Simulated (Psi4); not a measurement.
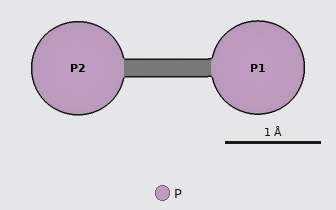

Figure 1. The structure as given in the input (ball-and-stick view, seen on its broad side; atoms are numbered from 1 in the order of the input). Bond lengths as drawn: P–P 1.89 Å.

Run report: P₂, geometry relaxation (part 1 of 3)

- system: P₂ (diphosphorus), SMILES P#P
- method: SCAN/cc-pVDZ, RKS (Psi4 1.11)

## The input (calc.inp)
```
memory 1600 MB

molecule geom {
  P      0.00000000     0.00000000     0.00000000
  P      0.00000000     0.00000000     3.57800744
  units au
  symmetry c1
}

set globals {
  basis                cc-pVDZ
  puream               true
  scf_type             pk
  dft_radial_points    99
  dft_spherical_points 590
  g_convergence        gau_tight
  geom_maxiter         50
}

e = optimize("scan")
```

Run on 1 thread of Intel Xeon (Sapphire Rapids), 64 GiB of memory available, shared host.

Run as:
```bash
psi4 -n 1 calc.inp calc.out
```

## Output
```
Psi4 1.11 release

gradient() will perform analytic gradient computation.

   => Loading Basis Set <=

    Name: CC-PVDZ
    Role: ORBITAL
    Keyword: BASIS

         ---------------------------------------------------------
                                   SCF
                              RKS Reference
                        1 Threads,   1525 MiB Core
         ---------------------------------------------------------

  ==> Geometry <==

    Molecular point group: c1
    Full point group: D_inf_h

    Geometry (in Bohr), charge = 0, multiplicity = 1:

       Center              X                  Y                   Z               Mass
    ------------   -----------------  -----------------  -----------------  -----------------
         P            0.000000000000     0.000000000000    -1.789003720000    30.973761998420
         P            0.000000000000     0.000000000000     1.789003720000    30.973761998420

  Running in c1 symmetry.

  Rotational constants: A = ************  B =      0.30363  C =      0.30363 [cm^-1]
  Rotational constants: A = ************  B =   9102.66362  C =   9102.66362 [MHz]
  Nuclear repulsion =   62.884162141373302

  Charge       = 0
  Multiplicity = 1
  Electrons    = 30
  Nalpha       = 15
  Nbeta        = 15

  ==> Algorithm <==

  SCF Algorithm Type is PK.
  DIIS enabled.
  MOM disabled.
  Fractional occupation disabled.
  Guess Type is SAD.
  Energy threshold   = 1.00e-08
  Density threshold  = 1.00e-08
  Integral threshold = 1.00e-12

  ==> Primary Basis <==

  Basis Set: CC-PVDZ
    Blend: CC-PVDZ
    Number of shells: 16
    Number of basis functions: 36
    Number of Cartesian functions: 38
    Spherical Harmonics?: true
    Max angular momentum: 2

  ==> DFT Potential <==

   => LibXC <=

    Version 7.1.2

   => Composite Functional: SCAN <=

    Deriv               =              1
    GGA                 =           TRUE
    Meta                =           TRUE

    Exchange Hybrid     =          FALSE
    MP2 Hybrid          =          FALSE

   => Exchange Functionals <=

    1.0000   XC_MGGA_X_SCAN

   => Correlation Functionals <=

    1.0000   XC_MGGA_C_SCAN

   => LibXC Density Thresholds  <==

    XC_MGGA_C_SCAN:  1.00E-15
    XC_MGGA_X_SCAN:  1.00E-15

   => Molecular Quadrature <=

    Radial Scheme          =       TREUTLER
    Pruning Scheme         =           NONE
    Nuclear Scheme         =       TREUTLER

    Blocking Scheme        =         OCTREE
    BS radius alpha        =              1
    Pruning alpha          =              1
    Radial Points          =             99
    Spherical Points       =            590
    Total Points           =         105512
    Total Blocks           =            866
    Max Points             =            255
    Max Functions          =             36
    Weights Tolerance      =       1.00E-15

  ==> Integral Setup <==

  Using in-core PK algorithm.
   Calculation information:
      Number of atoms:                   2
      Number of AO shells:              16
      Number of primitives:            100
      Number of atomic orbitals:        38
      Number of basis functions:        36

      Integral cutoff                 1.00e-12
      Number of threads:                 1

  Performing in-core PK
  Using 444222 doubles for integral storage.
  We computed 9316 shell quartets total.
  Whereas there are 9316 unique shell quartets.

  ==> DiskJK: Disk-Based J/K Matrices <==

    J tasked:                  Yes
    K tasked:                   No
    wK tasked:                  No
    Memory [MiB]:              869
    Schwarz Cutoff:          1E-12

  Cached 100.0% of DFT collocation blocks in 0.269 [GiB].

  Minimum eigenvalue in the overlap matrix is 1.1463302979E-02.
  Reciprocal condition number of the overlap matrix is 3.7940015856E-03.
    Using symmetric orthogonalization.

  ==> Pre-Iterations <==

  SCF Guess: Superposition of Atomic Densities via on-the-fly atomic UHF (no occupation information).

   -------------------------
    Irrep   Nso     Nmo
   -------------------------
     A         36      36
   -------------------------
    Total      36      36
   -------------------------

  ==> Iterations <==

                        Total Energy        Delta E     RMS |[F,P]|

   @RKS iter SAD:  -682.46154325672501   -6.82462e+02   0.00000e+00
   @RKS iter   1:  -682.68736965497567   -2.25826e-01   7.16116e-03 ADIIS/DIIS
   @RKS iter   2:  -682.70298973346644   -1.56201e-02   5.89757e-03 ADIIS/DIIS
   @RKS iter   3:  -682.73800916814992   -3.50194e-02   4.17253e-04 ADIIS/DIIS
   @RKS iter   4:  -682.73818834952647   -1.79181e-04   1.97592e-05 DIIS
   @RKS iter   5:  -682.73818875250333   -4.02977e-07   1.48737e-06 DIIS
   @RKS iter   6:  -682.73818875485119   -2.34786e-09   4.86010e-08 DIIS
   @RKS iter   7:  -682.73818875485460   -3.41061e-12   4.78424e-09 DIIS
  Energy and wave function converged.

  ==> Post-Iterations <==

   Electrons on quadrature grid:
      Ntotal   =   29.9999997436 ; deviation = -2.564e-07

    Orbital Energies [Eh]
    ---------------------

    Doubly Occupied:

       1A    -76.826503     2A    -76.826502     3A     -6.500082
       4A     -6.499713     5A     -4.646993     6A     -4.646993
       7A     -4.646789     8A     -4.646789     9A     -4.642889
      10A     -4.640603    11A     -0.654141    12A     -0.435855
      13A     -0.271467    14A     -0.270628    15A     -0.270628

    Virtual:

      16A     -0.118755    17A     -0.118755    18A      0.070549
      19A      0.227559    20A      0.310068    21A      0.310068
      22A      0.376121    23A      0.389174    24A      0.389194
      25A      0.408682    26A      0.444146    27A      0.444146
      28A      0.482441    29A      0.482441    30A      0.532047
      31A      0.532064    32A      0.638496    33A      0.762062
      34A      0.792551    35A      0.792551    36A      1.184642

    Final Occupation by Irrep:
              A
    DOCC [    15 ]
    NA   [    15 ]
    NB   [    15 ]

  @RKS Final Energy:  -682.73818875485460

   => Energetics <=

    Nuclear Repulsion Energy =             62.8841621413733023
    One-Electron Energy =               -1068.9726819707188952
    Two-Electron Energy =                 369.8230905042559584
    DFT Exchange-Correlation Energy =     -46.4727594297650199
    Empirical Dispersion Energy =           0.0000000000000000
    VV10 Nonlocal Energy =                  0.0000000000000000
    Total Energy =                       -682.7381887548546047

Computation Completed

Properties will be evaluated at   0.000000,   0.000000,   0.000000 [a0]

Properties computed using the SCF density matrix

 Multipole Moments:

 ------------------------------------------------------------------------------------
     Multipole            Electronic (a.u.)      Nuclear  (a.u.)        Total (a.u.)
 ------------------------------------------------------------------------------------

 L = 1.  Multiply by 2.5417464519 to convert [e a0] to [Debye]
 Dipole X            :         -0.0000000            0.0000000           -0.0000000
 Dipole Y            :         -0.0000000            0.0000000           -0.0000000
 Dipole Z            :          0.0000000            0.0000000            0.0000000
 Magnitude           :                                                    0.0000000

 ------------------------------------------------------------------------------------

	total time  =          5 seconds =       0.08 minutes

         ------------------------------------------------------------
                                   SCF GRAD
         ------------------------------------------------------------

  ==> Geometry <==

    Molecular point group: c1
    Full point group: D_inf_h

    Geometry (in Bohr), charge = 0, multiplicity = 1:

       Center              X                  Y                   Z               Mass
    ------------   -----------------  -----------------  -----------------  -----------------
         P            0.000000000000     0.000000000000    -1.789003720000    30.973761998420
         P            0.000000000000     0.000000000000     1.789003720000    30.973761998420

  Nuclear repulsion =   62.884162141373302

  ==> Basis Set <==

  Basis Set: CC-PVDZ
    Blend: CC-PVDZ
    Number of shells: 16
    Number of basis functions: 36
    Number of Cartesian functions: 38
    Spherical Harmonics?: true
    Max angular momentum: 2

  ==> DirectJKGrad: Integral-Direct SCF Gradients <==

    Gradient:                    1
    J tasked:                  Yes
    K tasked:                   No
    wK tasked:                  No
    Integrals threads:           1
    Schwarz Cutoff:          1E-12

   => Molecular Quadrature <=

    Radial Scheme          =       TREUTLER
    Pruning Scheme         =           NONE
    Nuclear Scheme         =       TREUTLER

    Blocking Scheme        =         OCTREE
    BS radius alpha        =              1
    Pruning alpha          =              1
    Radial Points          =             99
    Spherical Points       =            590
    Total Points           =         105512
    Total Blocks           =            866
    Max Points             =            255
    Max Functions          =             36
    Weights Tolerance      =       1.00E-15

  -Total Gradient:
     Atom            X                  Y                   Z
    ------   -----------------  -----------------  -----------------
       1       -0.000000000000     0.000000000000     0.009978086764
       2       -0.000000000000     0.000000000000    -0.009978086763

	total time  =          4 seconds =       0.07 minutes

    			-----------------------------------------

    			 OPTKING 3.0: for geometry optimizations

    			        with contributions from

    			-----------------------------------------

	                            ===> Fragment 1 <==

	 Z (Atomic Numbers)          Masses                          Geom
	      15.000000            30.973762          0.00000000  0.00000000 -1.78900372
	      15.000000            30.973762          0.00000000  0.00000000  1.78900372

	 - Coordinate -           - BOHR/RAD -       - ANG/DEG -
	 R(1,2)           =         3.578007           1.893400

	        --- Internal Coordinate Step in ANG or DEG, aJ/ANG or AJ/DEG ---
	-------------------------------------------------------------------------------
	           Coordinate      Previous         Force          Change          New
	           ----------      --------        ------          ------        ------
	               R(1,2)       1.89340        0.08221        0.01048       1.90388
	-------------------------------------------------------------------------------

	                                 ==> Convergence Check <==

	Measures of convergence in internal coordinates in au.

	Criteria marked as inactive (o), active & met (*), and active & unmet ( ).

	----------------------------------------------------------------------------------------------~
	   Step    Total Energy     Delta E     Max Force     RMS Force      Max Disp      RMS Disp   ~
	----------------------------------------------------------------------------------------------~
	  Convergence Criteria              o    1.50e-05 *    1.00e-05 *    6.00e-05 *    4.00e-05 *~
	----------------------------------------------------------------------------------------------~
	     1    -682.73818875   -6.83e+02 o    9.98e-03      9.98e-03      1.98e-02      1.98e-02    ~
	----------------------------------------------------------------------------------------------

Next Geometry in Ang
	Fragment 1 (Ang)

	    P   0.0000000000   0.0000000000  -0.9519400578
	    P   0.0000000000   0.0000000000   0.9519400578

    Structure for next step:
    Molecular point group: c1
    Full point group: D_inf_h

    Geometry (in Bohr), charge = 0, multiplicity = 1:

    P            0.000000000000     0.000000000000    -1.798905997118
    P            0.000000000000     0.000000000000     1.798905997118

gradient() will perform analytic gradient computation.

  ==> Geometry <==

    Molecular point group: c1
    Full point group: D_inf_h

    Geometry (in Bohr), charge = 0, multiplicity = 1:

       Center              X                  Y                   Z               Mass
    ------------   -----------------  -----------------  -----------------  -----------------
         P            0.000000000000     0.000000000000    -1.798905997118    30.973761998420
         P            0.000000000000     0.000000000000     1.798905997118    30.973761998420

  Running in c1 symmetry.

  Rotational constants: A = ************  B =      0.30030  C =      0.30030 [cm^-1]
  Rotational constants: A = ************  B =   9002.72620  C =   9002.72620 [MHz]
  Nuclear repulsion =   62.538009312469669

  Charge       = 0
  Multiplicity = 1
  Electrons    = 30
  Nalpha       = 15
  Nbeta        = 15

  ==> Algorithm <==

  SCF Algorithm Type is PK.
  DIIS enabled.
  MOM disabled.
  Fractional occupation disabled.
  Guess Type is READ.
  Energy threshold   = 1.00e-08
  Density threshold  = 1.00e-08
  Integral threshold = 1.00e-12

   => Molecular Quadrature <=

    Radial Scheme          =       TREUTLER
    Pruning Scheme         =           NONE
    Nuclear Scheme         =       TREUTLER

    Blocking Scheme        =         OCTREE
    BS radius alpha        =              1
    Pruning alpha          =              1
    Radial Points          =             99
    Spherical Points       =            590
    Total Points           =         105512
    Total Blocks           =            864
    Max Points             =            256
    Max Functions          =             36
    Weights Tolerance      =       1.00E-15

   => Loading Basis Set <=

    Name: CC-PVDZ
    Role: ORBITAL
    Keyword: BASIS

  Reading orbitals from file scr/calc.geom.10751.180.npy, no projection.

  ==> DiskJK: Disk-Based J/K Matrices <==

    J tasked:                  Yes
    K tasked:                   No
    wK tasked:                  No
    Memory [MiB]:              869
    Schwarz Cutoff:          1E-12

  Cached 100.0% of DFT collocation blocks in 0.269 [GiB].

  Minimum eigenvalue in the overlap matrix is 1.1725991118E-02.
  Reciprocal condition number of the overlap matrix is 3.8886913698E-03.
    Using symmetric orthogonalization.

  ==> Pre-Iterations <==

  SCF Guess: Orbitals guess was supplied from a previous computation.

   -------------------------------------------------------
    Irrep   Nso     Nmo     Nalpha   Nbeta   Ndocc  Nsocc
   -------------------------------------------------------
     A         36      36      15      15      15       0
   -------------------------------------------------------
    Total      36      36      15      15      15       0
   -------------------------------------------------------

  ==> Iterations <==

                        Total Energy        Delta E     RMS |[F,P]|

   @RKS iter   0:  -682.73373427321837   -6.82734e+02   7.27061e-04
   @RKS iter   1:  -682.73832111792899   -4.58684e-03   9.72734e-05 DIIS
   @RKS iter   2:  -682.73832322155749   -2.10363e-06   8.97155e-05 DIIS
   @RKS iter   3:  -682.73833177742540   -8.55587e-06   9.78624e-07 DIIS
   @RKS iter   4:  -682.73833177857216   -1.14676e-09   2.77629e-07 DIIS
   @RKS iter   5:  -682.73833177863708   -6.49152e-11   2.03427e-09 DIIS
  Energy and wave function converged.

  ==> Post-Iterations <==

   Electrons on quadrature grid:
      Ntotal   =   29.9999997537 ; deviation = -2.463e-07

    Final Occupation by Irrep:
              A
    DOCC [    15 ]
    NA   [    15 ]
    NB   [    15 ]

  @RKS Final Energy:  -682.73833177863708

   => Energetics <=

    Nuclear Repulsion Energy =             62.5380093124696685
    One-Electron Energy =               -1068.2695416772482986
    Two-Electron Energy =                 369.4600974108553260
    DFT Exchange-Correlation Energy =     -46.4668968247138139
    Empirical Dispersion Energy =           0.0000000000000000
    VV10 Nonlocal Energy =                  0.0000000000000000
    Total Energy =                       -682.7383317786370753

Computation Completed

Properties will be evaluated at   0.000000,   0.000000,   0.000000 [a0]

Properties computed using the SCF density matrix

 Multipole Moments:

 ------------------------------------------------------------------------------------
     Multipole            Electronic (a.u.)      Nuclear  (a.u.)        Total (a.u.)
 ------------------------------------------------------------------------------------

 L = 1.  Multiply by 2.5417464519 to convert [e a0] to [Debye]
 Dipole X            :         -0.0000000            0.0000000           -0.0000000
 Dipole Y            :         -0.0000000            0.0000000           -0.0000000
 Dipole Z            :          0.0000015            0.0000000            0.0000015
 Magnitude           :                                                    0.0000015

 ------------------------------------------------------------------------------------

	total time  =          3 seconds =       0.05 minutes

         ------------------------------------------------------------
                                   SCF GRAD
         ------------------------------------------------------------

  ==> Geometry <==

    Molecular point group: c1
    Full point group: D_inf_h

    Geometry (in Bohr), charge = 0, multiplicity = 1:
```

Time and hardware: the Psi4 run behind this (2 atoms in its input, 3 SCF iterations) took 35 s on one thread of Intel Xeon Platinum 8488C (Sapphire Rapids). The machine was shared with other jobs, which can slow a run.
